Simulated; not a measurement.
## Molecular dynamics of SiH$_{4}$O$_{2}$ (part 1 of 3)

- system: SiH$_{4}$O$_{2}$
- method: RKS PBE-D4/def2-SVP

It belongs to a series of runs on one base structure; here: dynamics from the start.

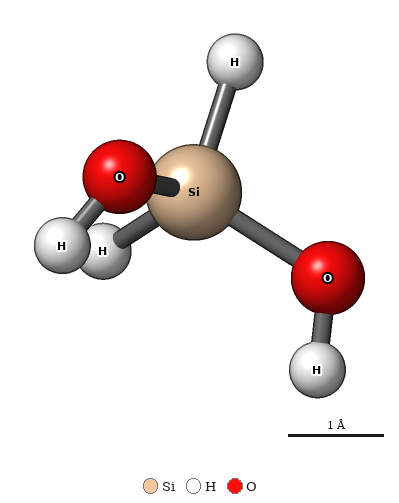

Fig. 1: The structure as given in the input (ball-and-stick view, seen at a tilt).

**Input**
```yaml
crystal:
  periodic: [false, false, false]
  atoms:
    - { symbol: Si, position_ang: [-0.058642, -0.097256, 0.179242] }
    - { symbol: H, position_ang: [-0.004165, 0.044197, 1.661452] }
    - { symbol: O, position_ang: [1.53839, -0.134331, -0.333548] }
    - { symbol: H, position_ang: [1.692589, -0.52288, -1.211321] }
    - { symbol: O, position_ang: [-0.925464, 1.236288, -0.352099] }
    - { symbol: H, position_ang: [-1.236666, 1.204224, -1.272791] }
    - { symbol: H, position_ang: [-0.749341, -1.362743, -0.273835] }
basis:
  gaussian: { orbitals: def2-SVP }
hamiltonian:
  xc: pbe
  dispersion: d4
md:
  timestep: 0.25
  n_steps: 500
  ensemble: nvt_nose_hoover
  temperature: 2000.0
  initial_velocities: maxwell_boltzmann
  seed: 566706
```

Hardware: 1 thread of AMD EPYC (Zen 5), 32 GiB of memory available, shared host.

Run as:
```bash
dft run input.yaml --threads 1 --pin off --max-ram 2048MiB --backend cpu --events-out ev --progress --plain --runs-dir out
```

**Log**
```
Engine: dft, x86_64-unknown-linux-gnu
Functional definition: PBE
  parameter kappa = 0.804
  parameter beta = 0.06672455060314922
  exchange = pbe_x(kappa = kappa, mu = beta*pi^2/3)
  correlation = pbe_c(beta = beta)
714 factors; their error is unknown
mean field evaluation 1: about -12015.5502 eV, gradient 7.2e1 eV
mean field evaluation 2: about -11978.4661 eV, gradient 1.5e2 eV
mean field evaluation 4: about -12024.5199 eV, gradient 2.9e0 eV
mean field evaluation 8: about -12024.5465 eV, gradient 3.8e-2 eV
mean field evaluation 16: about -12024.5050 eV, gradient 5.5e-5 eV
mean field -12024.50499576 eV, -441.8924080918 hartree, gradient 5.5e-5 eV, S^2 0.000000; 0 other end points of the search recorded, 0 dependent functions left out
the calculation of the forces begins
reference -12024.50502469 eV, -441.8924091552 hartree; 17, 17 occupied and 49, 49 virtual orbitals, 714 factors
md step     0: t =     0.00 fs  T =  2000.0 K  F+E_penalty+E_count = -12024.59811179 eV  E_kin = 1.292600 eV  conserved = -12023.30551180 eV  (24 SCF iters)
these checks for a lower state are left out or cut short: starts, cluster_reference, orbital_swaps, neighbouring_geometries, increment
714 factors; their error is unknown
mean field -12024.49865986 eV, -441.8921752521 hartree, gradient 9.9e-6 eV, S^2 0.000000; 0 other end points of the search recorded, 0 dependent functions left out
the calculation of the forces begins
reference -12024.49868895 eV, -441.8921763209 hartree; 17, 17 occupied and 49, 49 virtual orbitals, 714 factors
md step     1: t =     0.25 fs  T =  1990.5 K  F+E_penalty+E_count = -12024.59193679 eV  E_kin = 1.286492 eV  conserved = -12023.30544488 eV  (28 SCF iters, 3 dispersion substeps)
[... from here on the SCF iterations and repeated set-up lines of each step are left out, up to the last step ...]
md step     2: t =     0.50 fs  T =  1962.8 K  F+E_penalty+E_count = -12024.57388194 eV  E_kin = 1.268553 eV  conserved = -12023.30532937 eV  (28 SCF iters, 3 dispersion substeps)
md step     3: t =     0.75 fs  T =  1919.4 K  F+E_penalty+E_count = -12024.54566609 eV  E_kin = 1.240482 eV  conserved = -12023.30518429 eV  (28 SCF iters, 3 dispersion substeps)
md step     4: t =     1.00 fs  T =  1863.7 K  F+E_penalty+E_count = -12024.50951130 eV  E_kin = 1.204486 eV  conserved = -12023.30502710 eV  (28 SCF iters, 3 dispersion substeps)
md step     5: t =     1.25 fs  T =  1799.5 K  F+E_penalty+E_count = -12024.46787475 eV  E_kin = 1.163008 eV  conserved = -12023.30487050 eV  (28 SCF iters, 3 dispersion substeps)
md step     6: t =     1.50 fs  T =  1730.7 K  F+E_penalty+E_count = -12024.42323633 eV  E_kin = 1.118519 eV  conserved = -12023.30472406 eV  (28 SCF iters, 3 dispersion substeps)
md step     7: t =     1.75 fs  T =  1660.8 K  F+E_penalty+E_count = -12024.37793742 eV  E_kin = 1.073355 eV  conserved = -12023.30459440 eV  (27 SCF iters, 3 dispersion substeps)
md step     8: t =     2.00 fs  T =  1593.1 K  F+E_penalty+E_count = -12024.33406577 eV  E_kin = 1.029599 eV  conserved = -12023.30448611 eV  (28 SCF iters, 3 dispersion substeps)
md step     9: t =     2.25 fs  T =  1530.2 K  F+E_penalty+E_count = -12024.29337395 eV  E_kin = 0.989000 eV  conserved = -12023.30440220 eV  (28 SCF iters, 3 dispersion substeps)
md step    10: t =     2.50 fs  T =  1474.4 K  F+E_penalty+E_count = -12024.25722201 eV  E_kin = 0.952917 eV  conserved = -12023.30434510 eV  (27 SCF iters, 3 dispersion substeps)
md step    11: t =     2.75 fs  T =  1427.0 K  F+E_penalty+E_count = -12024.22653467 eV  E_kin = 0.922273 eV  conserved = -12023.30431675 eV  (27 SCF iters, 3 dispersion substeps)
md step    12: t =     3.00 fs  T =  1388.7 K  F+E_penalty+E_count = -12024.20176892 eV  E_kin = 0.897523 eV  conserved = -12023.30431858 eV  (27 SCF iters, 3 dispersion substeps)
md step    13: t =     3.25 fs  T =  1359.5 K  F+E_penalty+E_count = -12024.18289082 eV  E_kin = 0.878632 eV  conserved = -12023.30435165 eV  (27 SCF iters, 3 dispersion substeps)
md step    14: t =     3.50 fs  T =  1338.5 K  F+E_penalty+E_count = -12024.16936289 eV  E_kin = 0.865063 eV  conserved = -12023.30441604 eV  (27 SCF iters, 3 dispersion substeps)
md step    15: t =     3.75 fs  T =  1324.1 K  F+E_penalty+E_count = -12024.16014937 eV  E_kin = 0.855782 eV  conserved = -12023.30451024 eV  (27 SCF iters, 3 dispersion substeps)
md step    16: t =     4.00 fs  T =  1314.1 K  F+E_penalty+E_count = -12024.15374948 eV  E_kin = 0.849292 eV  conserved = -12023.30463007 eV  (27 SCF iters, 3 dispersion substeps)
md step    17: t =     4.25 fs  T =  1305.5 K  F+E_penalty+E_count = -12024.14827401 eV  E_kin = 0.843712 eV  conserved = -12023.30476779 eV  (26 SCF iters, 3 dispersion substeps)
md step    18: t =     4.50 fs  T =  1294.9 K  F+E_penalty+E_count = -12024.14158072 eV  E_kin = 0.836913 eV  conserved = -12023.30491034 eV  (27 SCF iters, 3 dispersion substeps)
md step    19: t =     4.75 fs  T =  1279.2 K  F+E_penalty+E_count = -12024.13148592 eV  E_kin = 0.826730 eV  conserved = -12023.30503936 eV  (27 SCF iters, 3 dispersion substeps)
md step    20: t =     5.00 fs  T =  1255.2 K  F+E_penalty+E_count = -12024.11605680 eV  E_kin = 0.811251 eV  conserved = -12023.30513180 eV  (27 SCF iters, 3 dispersion substeps)
md step    21: t =     5.25 fs  T =  1221.1 K  F+E_penalty+E_count = -12024.09397111 eV  E_kin = 0.789181 eV  conserved = -12023.30516245 eV  (26 SCF iters, 3 dispersion substeps)
md step    22: t =     5.50 fs  T =  1176.2 K  F+E_penalty+E_count = -12024.06489787 eV  E_kin = 0.760209 eV  conserved = -12023.30510978 eV  (27 SCF iters, 3 dispersion substeps)
md step    23: t =     5.75 fs  T =  1122.3 K  F+E_penalty+E_count = -12024.02981013 eV  E_kin = 0.725317 eV  conserved = -12023.30496414 eV  (27 SCF iters, 3 dispersion substeps)
md step    24: t =     6.00 fs  T =  1062.8 K  F+E_penalty+E_count = -12023.99110710 eV  E_kin = 0.686893 eV  conserved = -12023.30473690 eV  (27 SCF iters, 3 dispersion substeps)
md step    25: t =     6.25 fs  T =  1003.5 K  F+E_penalty+E_count = -12023.95241785 eV  E_kin = 0.648530 eV  conserved = -12023.30446305 eV  (27 SCF iters, 3 dispersion substeps)
md step    26: t =     6.50 fs  T =   950.7 K  F+E_penalty+E_count = -12023.91803205 eV  E_kin = 0.614460 eV  conserved = -12023.30420069 eV  (27 SCF iters, 3 dispersion substeps)
md step    27: t =     6.75 fs  T =   910.8 K  F+E_penalty+E_count = -12023.89201220 eV  E_kin = 0.588682 eV  conserved = -12023.30401442 eV  (27 SCF iters, 3 dispersion substeps)
md step    28: t =     7.00 fs  T =   888.1 K  F+E_penalty+E_count = -12023.87721489 eV  E_kin = 0.574002 eV  conserved = -12023.30395393 eV  (26 SCF iters, 3 dispersion substeps)
md step    29: t =     7.25 fs  T =   884.0 K  F+E_penalty+E_count = -12023.87453775 eV  E_kin = 0.571302 eV  conserved = -12023.30403747 eV  (27 SCF iters, 3 dispersion substeps)
md step    30: t =     7.50 fs  T =   896.3 K  F+E_penalty+E_count = -12023.88265974 eV  E_kin = 0.579284 eV  conserved = -12023.30424216 eV  (26 SCF iters, 3 dispersion substeps)
md step    31: t =     7.75 fs  T =   920.3 K  F+E_penalty+E_count = -12023.89837941 eV  E_kin = 0.594800 eV  conserved = -12023.30451549 eV  (27 SCF iters, 3 dispersion substeps)
md step    32: t =     8.00 fs  T =   949.4 K  F+E_penalty+E_count = -12023.91740619 eV  E_kin = 0.613624 eV  conserved = -12023.30479469 eV  (28 SCF iters, 3 dispersion substeps)
md step    33: t =     8.25 fs  T =   976.9 K  F+E_penalty+E_count = -12023.93531647 eV  E_kin = 0.631385 eV  conserved = -12023.30502670 eV  (27 SCF iters, 3 dispersion substeps)
md step    34: t =     8.50 fs  T =   997.0 K  F+E_penalty+E_count = -12023.94837787 eV  E_kin = 0.644382 eV  conserved = -12023.30517985 eV  (27 SCF iters, 3 dispersion substeps)
md step    35: t =     8.75 fs  T =  1005.9 K  F+E_penalty+E_count = -12023.95405902 eV  E_kin = 0.650092 eV  conserved = -12023.30524554 eV  (27 SCF iters, 3 dispersion substeps)
md step    36: t =     9.00 fs  T =  1001.6 K  F+E_penalty+E_count = -12023.95119159 eV  E_kin = 0.647336 eV  conserved = -12023.30523260 eV  (28 SCF iters, 3 dispersion substeps)
md step    37: t =     9.25 fs  T =   984.3 K  F+E_penalty+E_count = -12023.93986007 eV  E_kin = 0.636179 eV  conserved = -12023.30515939 eV  (25 SCF iters, 3 dispersion substeps)
md step    38: t =     9.50 fs  T =   955.7 K  F+E_penalty+E_count = -12023.92113642 eV  E_kin = 0.617671 eV  conserved = -12023.30504680 eV  (27 SCF iters, 3 dispersion substeps)
md step    39: t =     9.75 fs  T =   918.4 K  F+E_penalty+E_count = -12023.89676504 eV  E_kin = 0.593537 eV  conserved = -12023.30491288 eV  (27 SCF iters, 3 dispersion substeps)
md step    40: t =    10.00 fs  T =   875.6 K  F+E_penalty+E_count = -12023.86887125 eV  E_kin = 0.565887 eV  conserved = -12023.30477235 eV  (26 SCF iters, 3 dispersion substeps)
md step    41: t =    10.25 fs  T =   830.8 K  F+E_penalty+E_count = -12023.83972302 eV  E_kin = 0.536976 eV  conserved = -12023.30463634 eV  (27 SCF iters, 3 dispersion substeps)
md step    42: t =    10.50 fs  T =   787.6 K  F+E_penalty+E_count = -12023.81155163 eV  E_kin = 0.509030 eV  conserved = -12023.30451154 eV  (27 SCF iters, 3 dispersion substeps)
md step    43: t =    10.75 fs  T =   749.1 K  F+E_penalty+E_count = -12023.78642715 eV  E_kin = 0.484114 eV  conserved = -12023.30440276 eV  (27 SCF iters, 3 dispersion substeps)
md step    44: t =    11.00 fs  T =   718.0 K  F+E_penalty+E_count = -12023.76616947 eV  E_kin = 0.464044 eV  conserved = -12023.30431338 eV  (27 SCF iters, 3 dispersion substeps)
md step    45: t =    11.25 fs  T =   696.8 K  F+E_penalty+E_count = -12023.75228295 eV  E_kin = 0.450323 eV  conserved = -12023.30424643 eV  (27 SCF iters, 3 dispersion substeps)
md step    46: t =    11.50 fs  T =   687.1 K  F+E_penalty+E_count = -12023.74590189 eV  E_kin = 0.444084 eV  conserved = -12023.30420471 eV  (27 SCF iters, 3 dispersion substeps)
md step    47: t =    11.75 fs  T =   690.1 K  F+E_penalty+E_count = -12023.74774090 eV  E_kin = 0.446040 eV  conserved = -12023.30419117 eV  (27 SCF iters, 3 dispersion substeps)
md step    48: t =    12.00 fs  T =   706.2 K  F+E_penalty+E_count = -12023.75804717 eV  E_kin = 0.456437 eV  conserved = -12023.30420864 eV  (26 SCF iters, 3 dispersion substeps)
md step    49: t =    12.25 fs  T =   735.0 K  F+E_penalty+E_count = -12023.77655826 eV  E_kin = 0.475013 eV  conserved = -12023.30425930 eV  (28 SCF iters, 3 dispersion substeps)
md step    50: t =    12.50 fs  T =   775.1 K  F+E_penalty+E_count = -12023.80247398 eV  E_kin = 0.500970 eV  conserved = -12023.30434374 eV  (28 SCF iters, 3 dispersion substeps)
md step    51: t =    12.75 fs  T =   824.7 K  F+E_penalty+E_count = -12023.83445615 eV  E_kin = 0.532972 eV  conserved = -12023.30445978 eV  (27 SCF iters, 3 dispersion substeps)
md step    52: t =    13.00 fs  T =   880.7 K  F+E_penalty+E_count = -12023.87067412 eV  E_kin = 0.569199 eV  conserved = -12023.30460108 eV  (26 SCF iters, 3 dispersion substeps)
md step    53: t =    13.25 fs  T =   939.9 K  F+E_penalty+E_count = -12023.90891534 eV  E_kin = 0.607449 eV  conserved = -12023.30475613 eV  (26 SCF iters, 3 dispersion substeps)
md step    54: t =    13.50 fs  T =   998.5 K  F+E_penalty+E_count = -12023.94677681 eV  E_kin = 0.645338 eV  conserved = -12023.30490726 eV  (27 SCF iters, 3 dispersion substeps)
md step    55: t =    13.75 fs  T =  1053.0 K  F+E_penalty+E_count = -12023.98194401 eV  E_kin = 0.680574 eV  conserved = -12023.30503206 eV  (28 SCF iters, 3 dispersion substeps)
md step    56: t =    14.00 fs  T =  1100.6 K  F+E_penalty+E_count = -12024.01254040 eV  E_kin = 0.711304 eV  conserved = -12023.30510586 eV  (25 SCF iters, 3 dispersion substeps)
md step    57: t =    14.25 fs  T =  1139.5 K  F+E_penalty+E_count = -12024.03750117 eV  E_kin = 0.736483 eV  conserved = -12023.30510732 eV  (28 SCF iters, 3 dispersion substeps)
md step    58: t =    14.50 fs  T =  1170.0 K  F+E_penalty+E_count = -12024.05688669 eV  E_kin = 0.756181 eV  conserved = -12023.30502588 eV  (27 SCF iters, 3 dispersion substeps)
md step    59: t =    14.75 fs  T =  1194.0 K  F+E_penalty+E_count = -12024.07202289 eV  E_kin = 0.771714 eV  conserved = -12023.30486946 eV  (27 SCF iters, 3 dispersion substeps)
md step    60: t =    15.00 fs  T =  1215.4 K  F+E_penalty+E_count = -12024.08535813 eV  E_kin = 0.785499 eV  conserved = -12023.30466847 eV  (28 SCF iters, 3 dispersion substeps)
md step    61: t =    15.25 fs  T =  1238.7 K  F+E_penalty+E_count = -12024.09998350 eV  E_kin = 0.800578 eV  conserved = -12023.30447237 eV  (27 SCF iters, 3 dispersion substeps)
md step    62: t =    15.50 fs  T =  1268.6 K  F+E_penalty+E_count = -12024.11887591 eV  E_kin = 0.819873 eV  conserved = -12023.30433678 eV  (26 SCF iters, 3 dispersion substeps)
md step    63: t =    15.75 fs  T =  1308.0 K  F+E_penalty+E_count = -12024.14405691 eV  E_kin = 0.845364 eV  conserved = -12023.30430523 eV  (26 SCF iters, 3 dispersion substeps)
md step    64: t =    16.00 fs  T =  1357.7 K  F+E_penalty+E_count = -12024.17593919 eV  E_kin = 0.877450 eV  conserved = -12023.30439303 eV  (26 SCF iters, 3 dispersion substeps)
md step    65: t =    16.25 fs  T =  1415.3 K  F+E_penalty+E_count = -12024.21309843 eV  E_kin = 0.914728 eV  conserved = -12023.30458135 eV  (27 SCF iters, 3 dispersion substeps)
md step    66: t =    16.50 fs  T =  1476.5 K  F+E_penalty+E_count = -12024.25255575 eV  E_kin = 0.954265 eV  conserved = -12023.30482536 eV  (26 SCF iters, 3 dispersion substeps)
md step    67: t =    16.75 fs  T =  1535.3 K  F+E_penalty+E_count = -12024.29045671 eV  E_kin = 0.992263 eV  conserved = -12023.30506917 eV  (26 SCF iters, 3 dispersion substeps)
md step    68: t =    17.00 fs  T =  1585.8 K  F+E_penalty+E_count = -12024.32290750 eV  E_kin = 1.024873 eV  conserved = -12023.30526616 eV  (26 SCF iters, 3 dispersion substeps)
md step    69: t =    17.25 fs  T =  1623.0 K  F+E_penalty+E_count = -12024.34670068 eV  E_kin = 1.048914 eV  conserved = -12023.30538754 eV  (27 SCF iters, 3 dispersion substeps)
md step    70: t =    17.50 fs  T =  1643.7 K  F+E_penalty+E_count = -12024.35977327 eV  E_kin = 1.062326 eV  conserved = -12023.30542585 eV  (27 SCF iters, 3 dispersion substeps)
md step    71: t =    17.75 fs  T =  1646.8 K  F+E_penalty+E_count = -12024.36135160 eV  E_kin = 1.064325 eV  conserved = -12023.30538924 eV  (27 SCF iters, 3 dispersion substeps)
md step    72: t =    18.00 fs  T =  1632.8 K  F+E_penalty+E_count = -12024.35184678 eV  E_kin = 1.055299 eV  conserved = -12023.30529518 eV  (27 SCF iters, 3 dispersion substeps)
md step    73: t =    18.25 fs  T =  1603.8 K  F+E_penalty+E_count = -12024.33259954 eV  E_kin = 1.036565 eV  conserved = -12023.30516393 eV  (27 SCF iters, 3 dispersion substeps)
md step    74: t =    18.50 fs  T =  1562.8 K  F+E_penalty+E_count = -12024.30557304 eV  E_kin = 1.010064 eV  conserved = -12023.30501523 eV  (27 SCF iters, 3 dispersion substeps)
md step    75: t =    18.75 fs  T =  1513.3 K  F+E_penalty+E_count = -12024.27305648 eV  E_kin = 0.978069 eV  conserved = -12023.30486294 eV  (24 SCF iters, 3 dispersion substeps)
md step    76: t =    19.00 fs  T =  1459.0 K  F+E_penalty+E_count = -12024.23742597 eV  E_kin = 0.942942 eV  conserved = -12023.30471871 eV  (27 SCF iters, 3 dispersion substeps)
md step    77: t =    19.25 fs  T =  1403.3 K  F+E_penalty+E_count = -12024.20095899 eV  E_kin = 0.906954 eV  conserved = -12023.30458992 eV  (27 SCF iters, 3 dispersion substeps)
md step    78: t =    19.50 fs  T =  1349.5 K  F+E_penalty+E_count = -12024.16570767 eV  E_kin = 0.872150 eV  conserved = -12023.30448138 eV  (27 SCF iters, 3 dispersion substeps)
md step    79: t =    19.75 fs  T =  1300.1 K  F+E_penalty+E_count = -12024.13341467 eV  E_kin = 0.840273 eV  conserved = -12023.30439582 eV  (27 SCF iters, 3 dispersion substeps)
md step    80: t =    20.00 fs  T =  1257.5 K  F+E_penalty+E_count = -12024.10546115 eV  E_kin = 0.812704 eV  conserved = -12023.30433469 eV  (27 SCF iters, 3 dispersion substeps)
md step    81: t =    20.25 fs  T =  1223.0 K  F+E_penalty+E_count = -12024.08283553 eV  E_kin = 0.790431 eV  conserved = -12023.30429900 eV  (27 SCF iters, 3 dispersion substeps)
md step    82: t =    20.50 fs  T =  1197.6 K  F+E_penalty+E_count = -12024.06611427 eV  E_kin = 0.774033 eV  conserved = -12023.30428925 eV  (28 SCF iters, 3 dispersion substeps)
md step    83: t =    20.75 fs  T =  1181.6 K  F+E_penalty+E_count = -12024.05545073 eV  E_kin = 0.763665 eV  conserved = -12023.30430528 eV  (28 SCF iters, 3 dispersion substeps)
md step    84: t =    21.00 fs  T =  1174.5 K  F+E_penalty+E_count = -12024.05057263 eV  E_kin = 0.759057 eV  conserved = -12023.30434815 eV  (28 SCF iters, 3 dispersion substeps)
md step    85: t =    21.25 fs  T =  1175.2 K  F+E_penalty+E_count = -12024.05078217 eV  E_kin = 0.759514 eV  conserved = -12023.30441673 eV  (28 SCF iters, 3 dispersion substeps)
md step    86: t =    21.50 fs  T =  1182.0 K  F+E_penalty+E_count = -12024.05497400 eV  E_kin = 0.763935 eV  conserved = -12023.30450928 eV  (28 SCF iters, 3 dispersion substeps)
md step    87: t =    21.75 fs  T =  1192.7 K  F+E_penalty+E_count = -12024.06167037 eV  E_kin = 0.770846 eV  conserved = -12023.30462222 eV  (28 SCF iters, 3 dispersion substeps)
md step    88: t =    22.00 fs  T =  1204.5 K  F+E_penalty+E_count = -12024.06908743 eV  E_kin = 0.778471 eV  conserved = -12023.30474933 eV  (28 SCF iters, 3 dispersion substeps)
md step    89: t =    22.25 fs  T =  1214.4 K  F+E_penalty+E_count = -12024.07524389 eV  E_kin = 0.784838 eV  conserved = -12023.30488088 eV  (27 SCF iters, 3 dispersion substeps)
md step    90: t =    22.50 fs  T =  1219.2 K  F+E_penalty+E_count = -12024.07812357 eV  E_kin = 0.787943 eV  conserved = -12023.30500322 eV  (28 SCF iters, 3 dispersion substeps)
md step    91: t =    22.75 fs  T =  1216.1 K  F+E_penalty+E_count = -12024.07589683 eV  E_kin = 0.785973 eV  conserved = -12023.30509871 eV  (28 SCF iters, 3 dispersion substeps)
md step    92: t =    23.00 fs  T =  1203.1 K  F+E_penalty+E_count = -12024.06719551 eV  E_kin = 0.777577 eV  conserved = -12023.30514789 eV  (28 SCF iters, 3 dispersion substeps)
md step    93: t =    23.25 fs  T =  1179.3 K  F+E_penalty+E_count = -12024.05141108 eV  E_kin = 0.762161 eV  conserved = -12023.30513243 eV  (25 SCF iters, 3 dispersion substeps)
md step    94: t =    23.50 fs  T =  1145.2 K  F+E_penalty+E_count = -12024.02896113 eV  E_kin = 0.740151 eV  conserved = -12023.30504081 eV  (28 SCF iters, 3 dispersion substeps)
md step    95: t =    23.75 fs  T =  1103.4 K  F+E_penalty+E_count = -12024.00144068 eV  E_kin = 0.713135 eV  conserved = -12023.30487664 eV  (28 SCF iters, 3 dispersion substeps)
md step    96: t =    24.00 fs  T =  1058.0 K  F+E_penalty+E_count = -12023.97155672 eV  E_kin = 0.683800 eV  conserved = -12023.30466014 eV  (28 SCF iters, 3 dispersion substeps)
md step    97: t =    24.25 fs  T =  1014.4 K  F+E_penalty+E_count = -12023.94278833 eV  E_kin = 0.655583 eV  conserved = -12023.30443078 eV  (28 SCF iters)
md step    98: t =    24.50 fs  T =   978.0 K  F+E_penalty+E_count = -12023.91877077 eV  E_kin = 0.632071 eV  conserved = -12023.30423902 eV  (28 SCF iters)
md step    99: t =    24.75 fs  T =   953.5 K  F+E_penalty+E_count = -12023.90251965 eV  E_kin = 0.616235 eV  conserved = -12023.30413232 eV  (28 SCF iters)
```

Cost: the PBE-D4/def2-SVP dynamics run behind this (7 atoms in its input) needed 3.9 min on one thread of AMD EPYC 9R45 (Zen 5). The machine was shared, and the program was a development build.
